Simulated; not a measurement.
# Pair distributions of amorphous Ge₁₈Sb₁₄Te₃₉

Amorphous Ge₁₈Sb₁₄Te₃₉ at 6.43 g/cm³. 71 atoms were held at 1400 K for 1.05 ps with the machine-learned potential MACE-MP-0b2 and cooled to 300 K within 4 ps, a quench that leaves the atoms little time to order. After that cell and atoms were relaxed with PBE+D3(BJ), which took the density from 5.76 to 6.43 g/cm³. g(r) compares the number of pairs at each distance with that of a uniform spread of atoms, here smoothed by 0.07 Å.

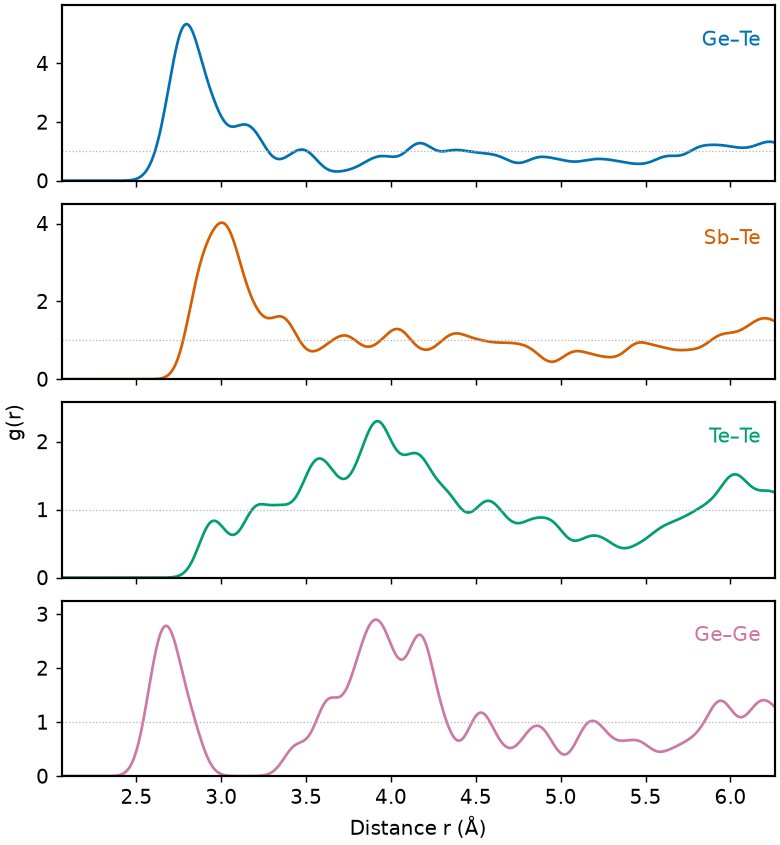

## Exercises

1. Which pair of atoms stands closest, and where is its first peak?
2. How many Te neighbours has a Ge atom, and does the number depend on a cutoff?

## Answers

1. Ge–Ge, at 2.67 Å.
2. g(r) of Ge–Te peaks at 2.8 Å. Counted to 3.7 Å, a Ge atom has 4.8 Te neighbours on average, and 0.1 Å less or more makes that 4.7 or 4.9.

Unless a measurement is named, the values are calculated.

Cost of the run (cell relaxation, PBE+D3(BJ), Ge18Sb14Te39, 71 atoms, k-mesh 1×1×1, cutoff 420 eV): 23 min of wall time on 4 threads of Arm Neoverse V2, shared host.
